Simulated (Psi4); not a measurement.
# Run report: GeBNH6, single-point calculation

System: GeBNH6, SMILES B[NH][GeH3].
Method: PBE0/def2-TZVP, RKS, dispersion D4 (Psi4 1.11).

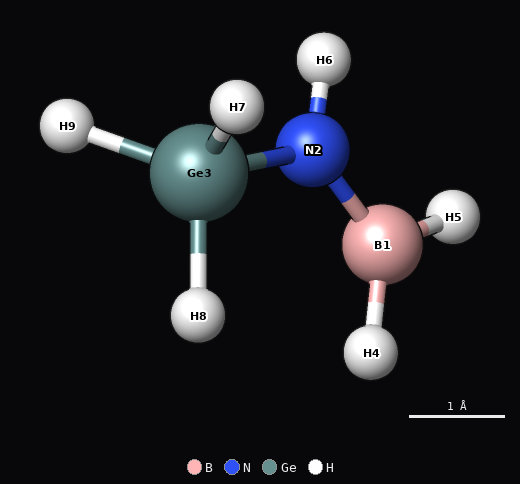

**Figure 1.** The structure as given in the input (ball-and-stick view, seen at a tilt; atoms are numbered from 1 in the order of the input). Sticks mark near contacts. Bond lengths as drawn: B–H 1.20 Å, B–N 1.39 Å, Ge–H 1.31 to 1.54 Å, Ge–N 1.85 Å and H–N 1.01 Å.

**Input file (bgeh6n.py)**
```python
import psi4

psi4.set_memory('1600 MB')
psi4.set_num_threads(1)
psi4.set_output_file('bgeh6n.out', False)

geom = psi4.geometry("""
0 1
B     -1.21612758     1.20279178    -2.21505193
N      0.39146244     1.31164001    -0.13597524
Ge     1.69253887    -1.42562829     1.62014724
H     -1.86600439    -0.81959312    -3.00514642
H     -1.92496385     3.12558811    -3.18240273
H      0.91529452     3.03374742     0.49746095
H      4.16042104    -1.35077623     1.52104056
H      0.65262259    -3.79496690     0.33135403
H      0.84613054    -1.26424567     4.39634389
units au
symmetry c1
""")

energy_value = psi4.energy("pbe0-d4/def2-TZVP")
print(f'total energy {energy_value:.8f} hartree = {energy_value * 27.211386:.5f} eV')
```

Launch command:
```bash
python bgeh6n.py
```

**Output**
```
Psi4 1.11 release

   => Loading Basis Set <=

    Name: DEF2-TZVP
    Role: ORBITAL
    Keyword: BASIS

   => PBE0-D4(BJ,EEQ)ATM: Empirical Dispersion <=

        a1 =       0.400856
        a2 =       5.029288
       alp =      16.000000
        s6 =       1.000000
        s8 =       1.200655
        s9 =       1.000000
        ga =       3.000000
        gc =       2.000000
        wf =       6.000000

         ---------------------------------------------------------
                                   SCF
                              RKS Reference
                        1 Threads,   1525 MiB Core
         ---------------------------------------------------------

  ==> Geometry <==

    Molecular point group: c1
    Full point group: C1

    Geometry (in Bohr), charge = 0, multiplicity = 1:

       Center              X                  Y                   Z               Mass
    ------------   -----------------  -----------------  -----------------  -----------------
         B           -2.359317957003     1.915817951646    -3.110798786545    11.009305360000
         N           -0.751727937003     2.024666181646    -1.031722096545    14.003074004430
         GE           0.549348492997    -0.712602118354     0.724400383455    73.921177761000
         H           -3.009194767003    -0.106566948354    -3.900893276545     1.007825032230
         H           -3.068154227003     3.838614281646    -4.078149586545     1.007825032230
         H           -0.227895857003     3.746773591646    -0.398285906545     1.007825032230
         H            3.017230662997    -0.637750058354     0.625293703455     1.007825032230
         H           -0.490567787003    -3.081940728354    -0.564392826545     1.007825032230
         H           -0.297059837003    -0.551219498354     3.500597033455     1.007825032230

  Running in c1 symmetry.

  Rotational constants: A =      1.11372  B =      0.13215  C =      0.12282 [cm^-1]
  Rotational constants: A =  33388.48153  B =   3961.72311  C =   3681.94800 [MHz]
  Nuclear repulsion =  179.648929029537726

  Charge       = 0
  Multiplicity = 1
  Electrons    = 50
  Nalpha       = 25
  Nbeta        = 25

  ==> Algorithm <==

  SCF Algorithm Type is DF.
  DIIS enabled.
  MOM disabled.
  Fractional occupation disabled.
  Guess Type is SAD.
  Energy threshold   = 1.00e-06
  Density threshold  = 1.00e-06
  Integral threshold = 1.00e-12

  ==> Primary Basis <==

  Basis Set: DEF2-TZVP
    Blend: DEF2-TZVP
    Number of shells: 62
    Number of basis functions: 146
    Number of Cartesian functions: 163
    Spherical Harmonics?: true
    Max angular momentum: 3

  ==> DFT Potential <==

   => LibXC <=

    Version 7.1.2

   => Composite Functional: PBE0-D4BJEEQATM <=

    PBE0-d4bjeeqatm Hyb-GGA Exchange-Correlation Functional

    Deriv               =              1
    GGA                 =           TRUE
    Meta                =          FALSE

    Exchange Hybrid     =           TRUE
    MP2 Hybrid          =          FALSE

   => Exchange Functionals <=

    0.7500   Perdew, Burke & Ernzerhof

   => Exact (HF) Exchange <=

    0.2500               HF

   => Correlation Functionals <=

    1.0000   Perdew, Burke & Ernzerhof

   => LibXC Density Thresholds  <==

    XC_HYB_GGA_XC_PBEH:  1.00E-15

   => Molecular Quadrature <=

    Radial Scheme          =       TREUTLER
    Pruning Scheme         =           NONE
    Nuclear Scheme         =       TREUTLER

    Blocking Scheme        =         OCTREE
    BS radius alpha        =              1
    Pruning alpha          =              1
    Radial Points          =             75
    Spherical Points       =            302
    Total Points           =         194801
    Total Blocks           =           1492
    Max Points             =            256
    Max Functions          =            144
    Weights Tolerance      =       1.00E-15

   => Loading Basis Set <=

    Name: (DEF2-TZVP AUX)
    Role: JKFIT
    Keyword: DF_BASIS_SCF

  ==> Integral Setup <==

  DFHelper Memory: AOs need 0.090 GiB; user supplied 0.456 GiB.
  SCF_SUBTYPE=INCORE selected. In-core MEM_DF algorithm will be used.
  Using in-core AOs.

  ==> MemDFJK: Density-Fitted J/K Matrices <==

    J tasked:                   Yes
    K tasked:                   Yes
    wK tasked:                   No
    Memory [MiB]:               466
    Algorithm:                 Core
    Schwarz Cutoff:           1E-12
    Mask sparsity (%):       1.3886
    Fitting Condition:        1E-10

   => Auxiliary Basis Set <=

  Basis Set: (DEF2-TZVP AUX)
    Blend: DEF2-UNIVERSAL-JKFIT
    Number of shells: 146
    Number of basis functions: 526
    Number of Cartesian functions: 673
    Spherical Harmonics?: true
    Max angular momentum: 5

  Cached 100.0% of DFT collocation blocks in 0.662 [GiB].

  Minimum eigenvalue in the overlap matrix is 4.5203821022E-04.
  Reciprocal condition number of the overlap matrix is 6.3683307781E-05.
    Using symmetric orthogonalization.

  ==> Pre-Iterations <==

  SCF Guess: Superposition of Atomic Densities via on-the-fly atomic UHF (no occupation information).

   -------------------------
    Irrep   Nso     Nmo
   -------------------------
     A        146     146
   -------------------------
    Total     146     146
   -------------------------

  ==> Iterations <==

                           Total Energy        Delta E     RMS |[F,P]|

   @DF-RKS iter SAD: -2156.43259318341279   -2.15643e+03   0.00000e+00
   @DF-RKS iter   1: -2158.15432172396459   -1.72173e+00   2.14297e-02 DIIS/ADIIS
   @DF-RKS iter   2: -2153.01738583720635    5.13694e+00   4.78841e-02 DIIS/ADIIS
   @DF-RKS iter   3: -2159.80896695386809   -6.79158e+00   4.33711e-03 DIIS/ADIIS
   @DF-RKS iter   4: -2159.87169428144489   -6.27273e-02   1.02620e-03 DIIS/ADIIS
   @DF-RKS iter   5: -2159.88067690114849   -8.98262e-03   3.50940e-04 DIIS/ADIIS
   @DF-RKS iter   6: -2159.88160769456726   -9.30793e-04   1.29335e-04 DIIS/ADIIS
   @DF-RKS iter   7: -2159.88178727929380   -1.79585e-04   8.44754e-06 DIIS
   @DF-RKS iter   8: -2159.88178791995097   -6.40657e-07   1.67845e-06 DIIS
   @DF-RKS iter   9: -2159.88178794542000   -2.54690e-08   3.28976e-07 DIIS
  Energy and wave function converged.

  ==> Post-Iterations <==

   Electrons on quadrature grid:
      Ntotal   =   50.0000070650 ; deviation = 7.065e-06

    Orbital Energies [Eh]
    ---------------------

    Doubly Occupied:

       1A   -399.100109     2A    -49.920459     3A    -44.401081
       4A    -44.400735     5A    -44.400187     6A    -14.381073
       7A     -6.760468     8A     -6.291143     9A     -4.446679
      10A     -4.445829    11A     -4.445132    12A     -1.247586
      13A     -1.244916    14A     -1.242739    15A     -1.240588
      16A     -1.240333    17A     -0.876560    18A     -0.598548
      19A     -0.536822    20A     -0.448061    21A     -0.391916
      22A     -0.385994    23A     -0.361509    24A     -0.316394
      25A     -0.305878

    Virtual:

      26A      0.004632    27A      0.014966    28A      0.050671
      29A      0.059141    30A      0.071766    31A      0.085638
      32A      0.104759    33A      0.136345    34A      0.151713
      35A      0.160143    36A      0.166311    37A      0.194621
      38A      0.197642    39A      0.222727    40A      0.249589
      41A      0.251498    42A      0.276173    43A      0.345460
      44A      0.356253    45A      0.381580    46A      0.402052
      47A      0.420749    48A      0.455355    49A      0.467662
      50A      0.477034    51A      0.479495    52A      0.491087
      53A      0.501764    54A      0.509681    55A      0.541997
      56A      0.571828    57A      0.636094    58A      0.669367
      59A      0.684428    60A      0.777386    61A      0.781763
      62A      0.831299    63A      0.845444    64A      0.861094
      65A      0.902053    66A      0.911586    67A      0.956970
      68A      0.983372    69A      1.000615    70A      1.024883
      71A      1.033400    72A      1.069762    73A      1.074945
      74A      1.156977    75A      1.166561    76A      1.196004
      77A      1.264904    78A      1.269594    79A      1.365062
      80A      1.448150    81A      1.515164    82A      1.519390
      83A      1.536759    84A      1.621407    85A      1.628970
      86A      1.766423    87A      1.771722    88A      1.799626
      89A      1.826045    90A      1.854097    91A      1.882651
      92A      1.902953    93A      1.921922    94A      1.947619
      95A      1.971067    96A      1.992126    97A      2.018031
      98A      2.060839    99A      2.086231   100A      2.164615
     101A      2.186827   102A      2.211080   103A      2.310657
     104A      2.344189   105A      2.355239   106A      2.386396
     107A      2.431991   108A      2.482680   109A      2.515976
     110A      2.560648   111A      2.582992   112A      2.594625
     113A      2.623765   114A      2.685265   115A      2.712017
     116A      2.772990   117A      2.838617   118A      2.846602
     119A      2.878703   120A      2.899283   121A      2.980757
     122A      3.015133   123A      3.025080   124A      3.078199
     125A      3.191732   126A      3.271679   127A      3.318702
     128A      3.523573   129A      4.184173   130A      4.223871
     131A      4.310531   132A      4.358503   133A      4.391386
     134A      4.540225   135A      4.668433   136A      4.784353
     137A      4.829300   138A      4.911760   139A      4.968837
     140A      5.036079   141A      5.155815   142A      5.282296
     143A      5.596405   144A      6.093317   145A     14.942115
     146A     32.106127

    Final Occupation by Irrep:
              A
    DOCC [    25 ]
    NA   [    25 ]
    NB   [    25 ]

  @DF-RKS Final Energy: -2159.88178794542000

   => Energetics <=

    Nuclear Repulsion Energy =            179.6489290295377259
    One-Electron Energy =               -3363.4914807625236790
    Two-Electron Energy =                1093.4207471495633399
    DFT Exchange-Correlation Energy =     -69.4555674045321325
    Empirical Dispersion Energy =          -0.0044159574647758
    VV10 Nonlocal Energy =                  0.0000000000000000
    Total Energy =                      -2159.8817879454200011

Computation Completed

Properties will be evaluated at   0.000000,   0.000000,   0.000000 [a0]

Properties computed using the SCF density matrix

 Multipole Moments:

 ------------------------------------------------------------------------------------
     Multipole            Electronic (a.u.)      Nuclear  (a.u.)        Total (a.u.)
 ------------------------------------------------------------------------------------

 L = 1.  Multiply by 2.5417464519 to convert [e a0] to [Debye]
 Dipole X            :          4.1108609           -3.5551754            0.5556855
 Dipole Y            :         -4.1088444            4.1563959            0.0475515
 Dipole Z            :          4.9636610           -4.4110672            0.5525938
 Magnitude           :                                                    0.7851162

 ------------------------------------------------------------------------------------

	total time  =         16 seconds =       0.27 minutes
```

**Standard output**
```
total energy -2159.88178795 hartree = -58773.37705 eV
```

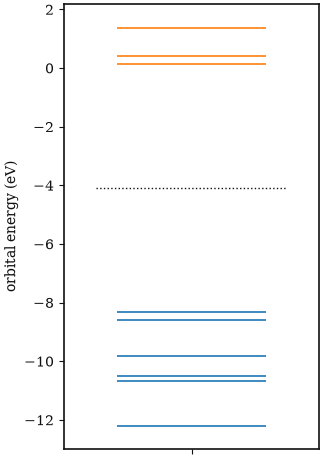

**Figure 2.** Orbital energies near the frontier; the dotted line parts filled from empty levels, and levels within 0.02 eV of each other stand side by side. Highest filled −8.32 eV, lowest empty 0.13 eV, 8.45 eV apart.

**Key numbers**

```csv
quantity,value
outcome,converged
total energy,−2159.881788 hartree
dispersion energy,−0.004416 hartree
basis functions,146
HOMO,−8.32 eV
LUMO,0.13 eV
dipole moment,2.00 D
hardware,"1 thread of AMD EPYC (Zen 3), 192 GiB of memory available, shared host"
wall time,18 s
peak memory,0.99 GiB
```
